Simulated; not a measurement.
# Simulated STM of Cu(111)-(√3×√3)R30°-C, hcp site, part 2 of 3

Wanted: filled- and empty-state images of Cu(111)-(√3×√3)R30°-C, hcp site.

Plane-wave DFT, PBE, built-in PAW (the session's first sound run).

So far, work function, upper face (eV): step 2 (relaxation) 5.49.

## (3) Band densities for the images

This step: plane-wave DFT, PBE, built-in PAW; Tersoff-Hamann images.

In the Tersoff-Hamann model the current follows the density of the states between the Fermi level and the bias, at the tip's place. That density is a faint tail, so the mesh is dense, empty bands are added and converged tightly, and narrow windows give the spectrum.

The input, input.yaml:

```yaml
crystal:
  lattice:
    - [4.4213289857, 0.0, 0.0]
    - [2.2106644929, 3.8289832201, 0.0]
    - [0.0, 0.0, 24.7782981627]
  atoms:
    - { symbol: Cu, position: [-1.7e-09, 0.0, 0.3430421228] }
    - { symbol: Cu, position: [0.333333335, 0.3333333317, 0.3430421228] }
    - { symbol: Cu, position: [0.6666666667, 0.6666666683, 0.3430421228] }
    - { symbol: Cu, position: [0.0, 0.6666666667, 0.4271574425] }
    - { symbol: Cu, position: [0.3333333333, 0.0, 0.4271574425] }
    - { symbol: Cu, position: [0.6666666667, 0.3333333333, 0.4271574425] }
    - { symbol: Cu, position: [0.0, 0.3333333333, 0.5108316745] }
    - { symbol: Cu, position: [0.3333333333, 0.6666666667, 0.5108316745] }
    - { symbol: Cu, position: [0.6666666667, 0.0, 0.513543334] }
    - { symbol: Cu, position: [0.0424858606, 0.0, 0.5991290306] }
    - { symbol: Cu, position: [0.2908474727, 0.3758191939, 0.5991290306] }
    - { symbol: Cu, position: [0.6666666667, 0.6241808061, 0.5991290306] }
    - { symbol: C, position: [0.6666666667, 1.0, 0.6291740732] }
kpoints:
  mp_grid: { grid: [18, 18, 1] }
hamiltonian:
  xc: pbe
scf:
  occupations: { method: fermi_dirac, width: 0.05 }
  convergence: { dr2_threshold: 1.0e-09 }
  n_extra_bands: 26
efield:
  axis: 3
  dipole_correction: true
  ramp_position: 0.97
  ramp_width: 0.06
output:
  band_densities:
    - { e_range: [-0.1, 0] }
    - { e_range: [-0.5, 0] }
    - { e_range: [-1.0, 0] }
    - { e_range: [0, 0.1] }
    - { e_range: [0, 0.5] }
    - { e_range: [0, 1.0] }
    - { e_range: [-2.0, -1.8] }
    - { e_range: [-1.8, -1.6] }
    - { e_range: [-1.6, -1.4] }
    - { e_range: [-1.4, -1.2] }
    - { e_range: [-1.2, -1.0] }
    - { e_range: [-1.0, -0.8] }
    - { e_range: [-0.8, -0.6] }
    - { e_range: [-0.6, -0.4] }
    - { e_range: [-0.4, -0.2] }
    - { e_range: [-0.2, 0.0] }
    - { e_range: [0.0, 0.2] }
    - { e_range: [0.2, 0.4] }
    - { e_range: [0.4, 0.6] }
    - { e_range: [0.6, 0.8] }
    - { e_range: [0.8, 1.0] }
    - { e_range: [1.0, 1.2] }
    - { e_range: [1.2, 1.4] }
    - { e_range: [1.4, 1.6] }
    - { e_range: [1.6, 1.8] }
    - { e_range: [1.8, 2.0] }
  band_residual_tolerance: 0.0001
  dos: { projected: true, e_range: [-5, 4] }
  write_potential: true
  write_density: true
  volumetric_format: npy
```

The run is started by

```console
$ dft run input.yaml --threads 4 --pin off --max-ram 12288MiB --backend cpu --events-out ev --progress --plain --runs-dir out
```

Numbers of over 12 decimals in the logs are rounded to 6 here.

The log of the run:

```text
[...]
Crystal: 13 atoms, lattice volume = 419.477 Å³
Basis set: ecut = 420 eV, 8261 PW (Γ)
Bands: 142, of which v1, the nominal top of the filled ones, is band 116 counted from 1 (115 counted from 0)
Symmetry: 6 space group operations
[...]
k-points: 37 of 324 (time reversal used)
[...]
SCF iter   1: F=—  HF=-79747.305893 eV  |F-HF|=—  |Δ(HF+E_count)|=         —  Δρ=6.16e-3  dr2=1.44e0  ethr=1.77e-3  p=-0.022 e·Å  D=-9.50e-3 V/Å  ΔV_dip=0.24 eV  dr2_dipole=5.29e-1  V_vac-E_F(+/−)=5.11/4.87 eV  ⟨swp⟩=7.2  Hψ=22166  notcnv=0  defer=416
[...]
SCF iter  14: F=-79747.263547 eV  HF=-79747.263547 eV  |F-HF|=2.04e-9  |Δ(HF+E_count)|=   2.97e-9  Δρ=2.64e-7  dr2=2.12e-10  ethr=1.00e-12  p=-0.063 e·Å  D=-2.70e-2 V/Å  ΔV_dip=0.67 eV  dr2_dipole=4.61e-12  V_vac-E_F(+/−)=5.50/4.83 eV  ⟨swp⟩=20.3  Hψ=26462  notcnv=0
SCF 1 converged in 14 iterations: F = -79747.263547 eV  dr2 = 2.12e-10
[...]
WARN: The output density's exchange-correlation potential varies sharply where the density is thin. Do not read a vacuum level from v_tot or v_xc, or from such a field of the output density. On a cell that repeats whose density bears no net charge and no dipole along the vacuum's axis use v_es (v_loc + v_h of the components); under efield.dipole_correction with no amplitude use v_es + v_field, which holds any externa [...]
SCF converged after 14 iterations
Free energy (F): -79747.263547 eV
[...]
Internal energy: -79747.231437 eV  (E = F + TS)
E sigma→0 (E₀):  -79747.247492 eV
Entropy (-TS):   -0.032109 eV (-2.470 meV/atom)
Fermi energy:    2.524856 eV
Dipole field:    D = -0.026967 V/Å  (p = -0.062514 e·Å, saw-weighted, corrected)
Work function:   Φ+ = 5.5032 eV   Φ− = 4.8350 eV
[...]
--- Band table (eV; the first three rows and the last of 37) ---
  k-point 0: bands = [... 112 lower, 1.7905, 2.0567, 2.0567, 3.8864, 4.6505, 5.6993, 5.9695, 5.9695, ... 22 higher]
  k-point 1: bands = [... 112 lower, 1.8735, 1.9868, 2.0620, 3.9451, 4.6937, 5.1275, 5.4854, 5.6271, ... 22 higher]
  k-point 2: bands = [... 112 lower, 1.7734, 2.0736, 2.1179, 4.0453, 4.2821, 4.8157, 4.9313, 5.0671, ... 22 higher]
  k-point 36: bands = [... 112 lower, 0.9567, 0.9619, 1.1917, 1.6486, 1.6486, 2.5244, 3.4488, 3.4488, ... 22 higher]
--- Band densities, each state counted as filled ---
  window                                       electrons  max residual (eV)  cut levels
  e_range: [-0.1, 0]                            0.456790             3.6e-6           0
  e_range: [-0.5, 0]                            2.376543             3.6e-6           0
  e_range: [-1, 0]                              5.055556             3.6e-6           0
  e_range: [0, 0.1]                             0.370370             6.3e-6           0
  e_range: [0, 0.5]                             1.629630             2.6e-5           0
  e_range: [0, 1]                               4.302469             3.5e-5           0
  e_range: [-2, -1.8]                           8.012346             1.3e-6           0
  e_range: [-1.8, -1.6]                         9.370370             1.1e-6           0
  e_range: [-1.6, -1.4]                         6.253086             9.7e-7           0
  e_range: [-1.4, -1.2]                         1.364198             8.7e-7           0
  e_range: [-1.2, -1]                           1.388889             1.0e-6           0
  e_range: [-1, -0.8]                           1.043210             9.6e-7           0
  e_range: [-0.8, -0.6]                         1.191358             1.3e-6           0
  e_range: [-0.6, -0.4]                         1.086420             2.1e-6           0
  e_range: [-0.4, -0.2]                         1.000000             2.2e-6           0
  e_range: [-0.2, 0]                            0.734568             3.6e-6           0
  e_range: [0, 0.2]                             0.611111             2.1e-5           0
  e_range: [0.2, 0.4]                           0.740741             2.6e-5           0
  e_range: [0.4, 0.6]                           0.462963             3.5e-5           0
  e_range: [0.6, 0.8]                           1.574074             2.7e-5           0
  e_range: [0.8, 1]                             0.913580             1.6e-5           0
  e_range: [1, 1.2]                             0.833333             1.8e-5           0
  e_range: [1.2, 1.4]                           0.783951             3.2e-5           0
  e_range: [1.4, 1.6]                           0.833333             2.1e-5           0
  e_range: [1.6, 1.8]                           1.277778             1.1e-5           0
  e_range: [1.8, 2]                             0.975309             9.2e-6           0
```

Wall time 2.2 min (4 threads of Arm Neoverse V1, shared host); peak memory 3 GiB.

This step gave:

| Property | Result |
| --- | --- |
| energy at zero smearing | -79747.2475 eV |
| work function, upper face | 5.503 eV |
| work function, lower face | 4.835 eV |
| dipole along the normal | -0.06251 e·Å |
| decay constant at -0.1 V | 1.459 Å⁻¹ |
| decay constant at -0.5 V | 1.423 Å⁻¹ |
| decay constant at -1 V | 1.420 Å⁻¹ |
| decay constant at +0.1 V | 1.259 Å⁻¹ |
| decay constant at +0.5 V | 1.296 Å⁻¹ |
| decay constant at +1 V | 1.317 Å⁻¹ |
| step between the vacuum levels | 0.6682 eV |

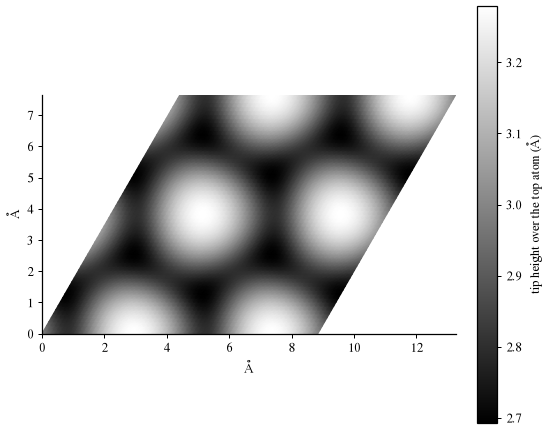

Tip height over the top atom over a1 and a2. Constant current at the density 1.025e-05 e/Å^3, sample bias +0.5 V. The cell is repeated, with its origin at the lower left corner.

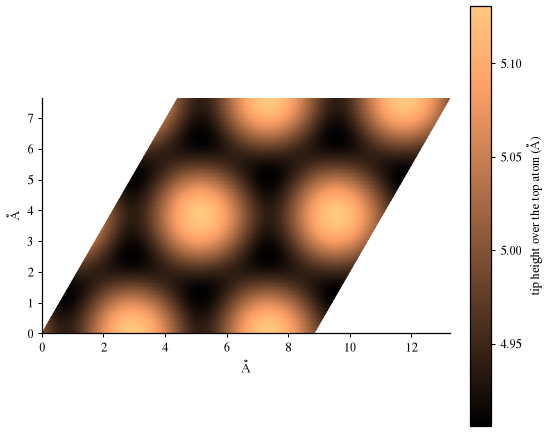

Tip height over the top atom over a1 and a2. Constant current at the density 5.765e-08 e/Å^3, sample bias +0.5 V. The cell is repeated, with its origin at the lower left corner.

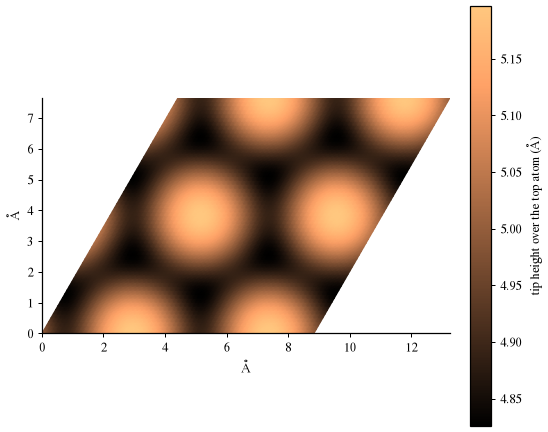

Tip height over the top atom over a1 and a2. Constant current at the density 7.343e-08 e/Å^3, sample bias -0.5 V. The cell is repeated, with its origin at the lower left corner.

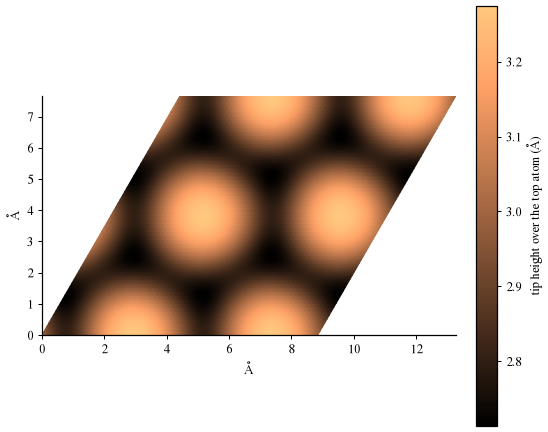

Tip height over the top atom over a1 and a2. Constant current at the density 3.920e-05 e/Å^3, sample bias -1 V. The cell is repeated, with its origin at the lower left corner.

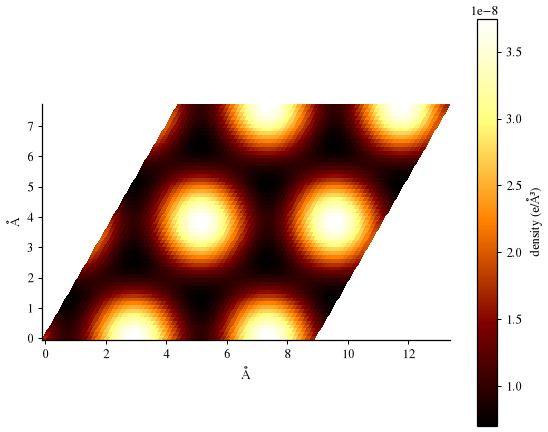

Density over a1 and a2. Constant height 5 Å over the top atom, sample bias -0.1 V. The cell is repeated, with its origin at the lower left corner.

Table of local density of states 4 A over the top atom by energy, zero at the Fermi level; values in e/(Å³ eV):

| energy (eV) | mean over the cell | over C (atom 13) | over Cu (atom 10) |
| --- | --- | --- | --- |
| -1.90 | 8.2e-7 | 1.1e-6 | 8.2e-7 |
| -1.70 | 7.6e-7 | 1.1e-6 | 7.5e-7 |
| -1.50 | 1.2e-6 | 1.5e-6 | 1.2e-6 |
| -1.30 | 6.3e-7 | 1.1e-6 | 6.2e-7 |
| -1.10 | 2.4e-6 | 2.4e-6 | 2.4e-6 |
| -0.90 | 1.5e-6 | 2.2e-6 | 1.5e-6 |
| -0.70 | 2.9e-6 | 5.3e-6 | 2.9e-6 |
| -0.50 | 1.2e-6 | 1.6e-6 | 1.2e-6 |
| -0.30 | 3.4e-6 | 6.8e-6 | 3.3e-6 |
| -0.10 | 2.5e-6 | 5.8e-6 | 2.5e-6 |
| -0.05 | 3.2e-6 | 7.8e-6 | 3.1e-6 |
| 0.05 | 1.5e-6 | 2.3e-6 | 1.5e-6 |
| 0.10 | 1.3e-6 | 1.9e-6 | 1.3e-6 |
| 0.30 | 1.6e-6 | 2.8e-6 | 1.6e-6 |
| 0.50 | 1.8e-6 | 2.7e-6 | 1.8e-6 |
| 0.70 | 8.4e-6 | 1.7e-5 | 8.3e-6 |
| 0.90 | 4.3e-6 | 9.6e-6 | 4.3e-6 |
| 1.10 | 3.2e-6 | 6.4e-6 | 3.4e-6 |
| 1.30 | 5.3e-6 | 8.0e-6 | 5.4e-6 |
| 1.50 | 4.5e-5 | 6.0e-5 | 4.4e-5 |
| 1.70 | 8.2e-6 | 1.6e-5 | 8.0e-6 |
| 1.90 | 1.0e-5 | 1.8e-5 | 9.9e-6 |

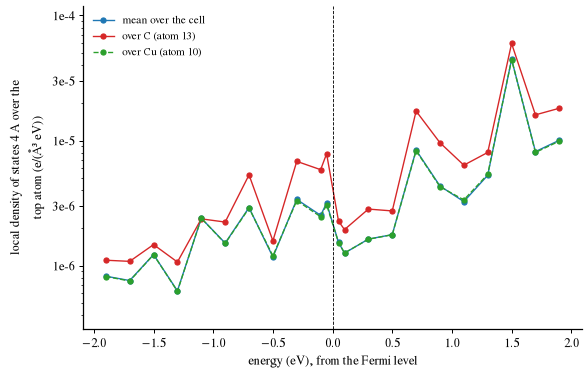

Local density of states 4 A over the top atom against energy.

States from 0 to 0.1 eV. Planar mean of the window's density against height over the top atom:

| height over the top atom (Å) | planar mean of the window's density (e/Å³) |
| --- | --- |
| 1.50 | 9.0e-5 |
| 1.75 | 4.7e-5 |
| 2.00 | 2.4e-5 |
| 2.25 | 1.3e-5 |
| 2.50 | 6.8e-6 |
| 2.75 | 3.6e-6 |
| 3.00 | 1.9e-6 |
| 3.25 | 1.0e-6 |
| 3.50 | 5.4e-7 |
| 3.75 | 2.9e-7 |
| 4.00 | 1.5e-7 |
| 4.25 | 8.2e-8 |
| 4.50 | 4.4e-8 |
| 4.75 | 2.3e-8 |
| 5.00 | 1.2e-8 |
| 5.25 | 6.7e-9 |
| 5.50 | 3.6e-9 |
| 5.75 | 1.9e-9 |
| 6.00 | 1.0e-9 |
| 6.25 | 5.7e-10 |
| 6.50 | 3.2e-10 |
| 6.75 | 1.8e-10 |
| 7.00 | 1.1e-10 |
| 7.25 | 7.0e-11 |

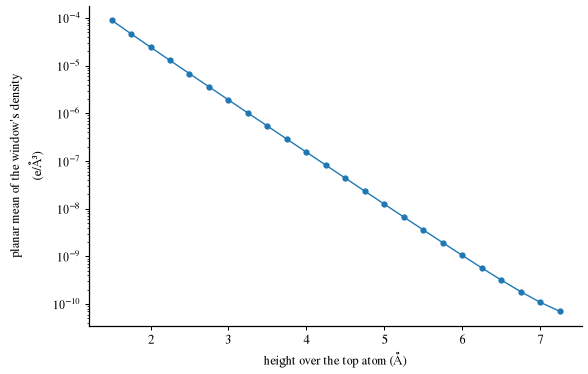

Planar mean of the window's density against height over the top atom.

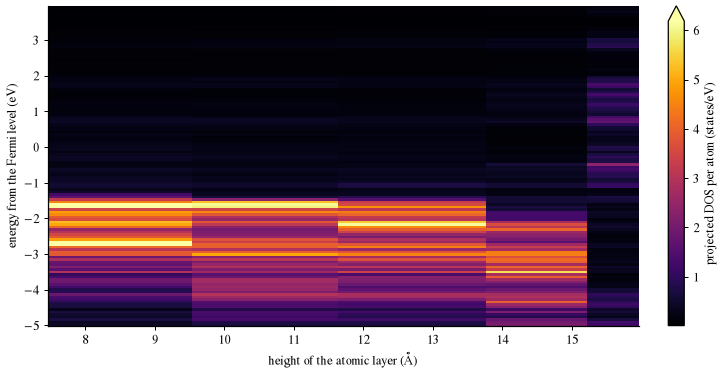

Projected DOS per atom over height of the atomic layer and energy from the Fermi level. Layers: Cu3 Cu3 Cu3 Cu3 C from below.

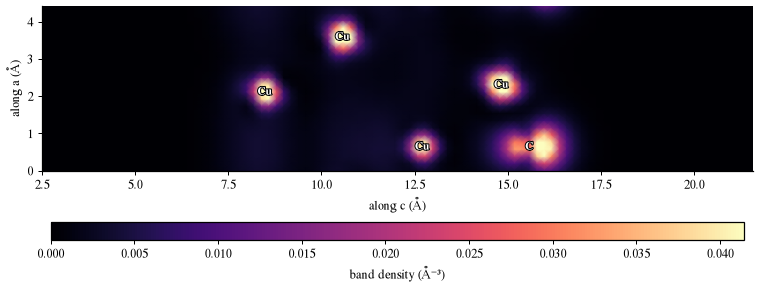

Band density in the ca plane at fractional y = 0.000, with atoms of Cu and C within 0.2 Å of it. The map starts off the cell's origin, so that atoms lie inside it. The far vacuum is left out of the map.

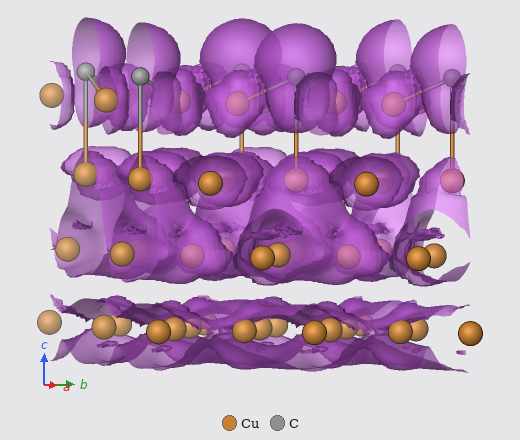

Surface of band density = 0.002 Å⁻³, which holds about 70 % of the integral of its size. 2×2×1 cells are drawn. Bonds to atoms that aren't drawn are left out.

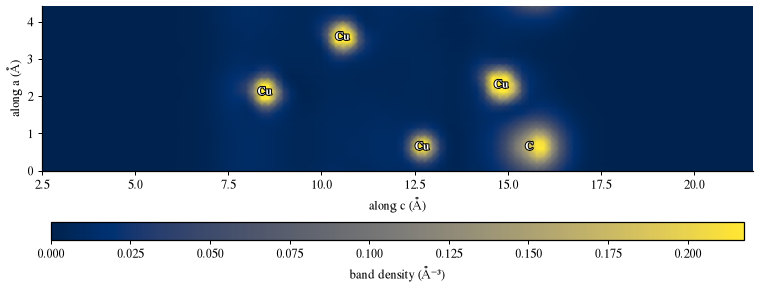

Band density in the ca plane at fractional y = 0.000, with atoms of Cu and C within 0.2 Å of it. The map starts off the cell's origin, so that atoms lie inside it. The far vacuum is left out of the map.

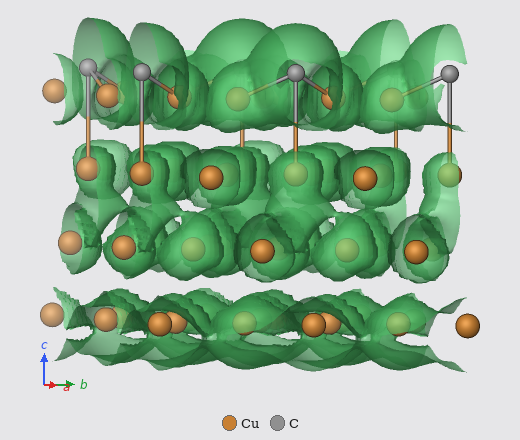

Surface of band density = 0.009 Å⁻³, which holds about 70 % of the integral of its size. 2×2×1 cells are drawn. Bonds to atoms that aren't drawn are left out.

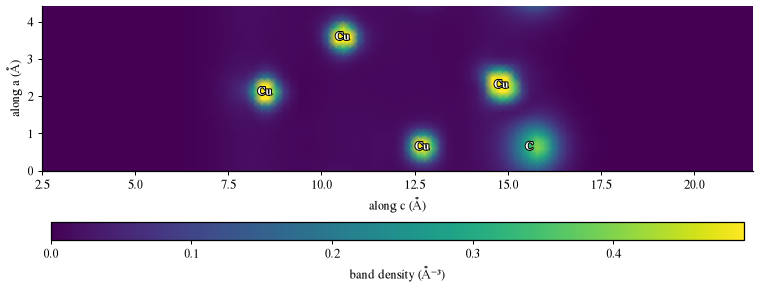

Band density in the ca plane at fractional y = 0.000, with atoms of Cu and C within 0.2 Å of it. The map starts off the cell's origin, so that atoms lie inside it. The far vacuum is left out of the map.

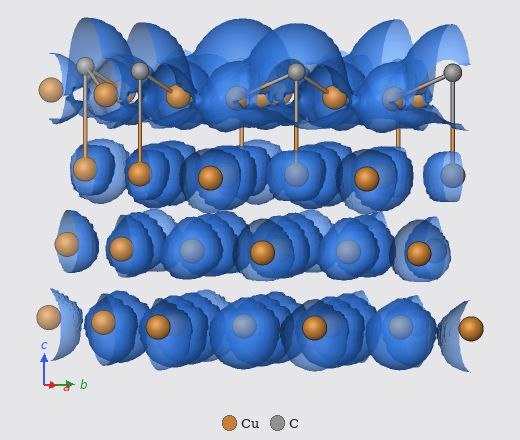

Surface of band density = 0.019 Å⁻³, which holds about 70 % of the integral of its size. 2×2×1 cells are drawn. Bonds to atoms that aren't drawn are left out.

By hand: a state at energy E under a flat barrier decays with κ = 0.512 √(barrier in eV) Å⁻¹. For the window at +0.1 V the mean barrier is 5.50 − (+0.05) = 5.45 eV, so κ = 1.20 Å⁻¹ for states at the zone centre; the fit gives 1.26 Å⁻¹. It is larger, as for states with momentum along the surface, which decay faster.

Over the biases and setpoints the corrugation runs from 0.13 to 0.83 Å.

[end of part 2 of 3]

[Logs are printed without paths, hosts, clocks, repeated set-up lines and the standing remarks that a program may print on its own settings, such as how far it seeks lower states.]

[Hosts, paths, dates, database ids (printed as entryN), source tags and the programs' standing remarks are cut or masked in the printed files.]
